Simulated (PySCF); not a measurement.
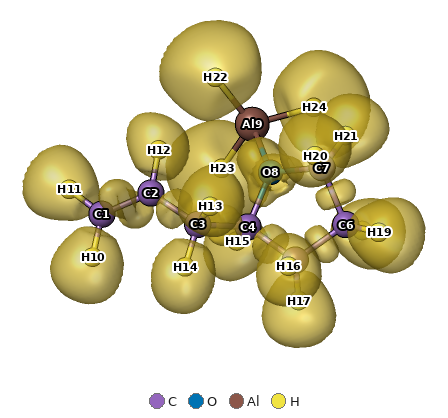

C7H15AlO. Isosurface of the ELF at 0.75 (yellow), seen at a tilt. Only the valence region is drawn (cores and ρ < 0.01 e/Å³ removed).

Geometry: PBE0-D3(BJ)/def2-SVP.

The calculation used PySCF 2.14.0, PBE0/pcSseg-1, SCF density, gas phase, non-relativistic.

```xyz
24

C     3.3675    0.9869   -0.1780
C     2.0480    1.0249   -0.3632
C     1.2418   -0.0944   -0.9425
C     0.1738   -0.6474   -0.0114
C    -0.6284   -1.8101   -0.6062
C    -2.0822   -1.4792   -0.2808
C    -2.0745    0.0318   -0.3400
O    -0.8238    0.3760    0.2763
Al   -0.7579    1.5741    1.8618
H     3.9615    0.1078   -0.4519
H     3.9044    1.8341    0.2556
H     1.4918    1.9260   -0.0749
H     0.7389    0.2400   -1.8688
H     1.9022   -0.9315   -1.2244
H     0.6177   -0.9017    0.9631
H    -0.4794   -1.8444   -1.6977
H    -0.3038   -2.7766   -0.1971
H    -2.3433   -1.8049    0.7382
H    -2.7987   -1.9309   -0.9809
H    -2.0808    0.4121   -1.3757
H    -2.8689    0.5244    0.2358
H    -0.3894    2.9998    1.2231
H     0.3927    0.8191    2.6891
H    -2.2802    1.3750    2.3469
```

Describe the localisation domains.

Answer. At this value the surface marks out six regions between bonded C–C atoms (shared pairs), 15 regions around hydrogen nuclei and one region on O in which the atom's valence shell and bonds are merged.

Values along some short contacts:
C–C (1.33 Å): the ELF peaks at about 0.95 between the atoms: a short, multiple covalent bond. C–O (1.44 Å): the ELF peaks at about 0.90 between the atoms; a shared but strongly polarised pair.

Time and hardware: the PBE0/pcSseg-1 NMR shielding run behind this (24 atoms in its input) needed 51 s of wall time on one thread of Arm Neoverse V2, with a peak memory of 1.2 GiB. The host was shared with other jobs, which can slow a run.
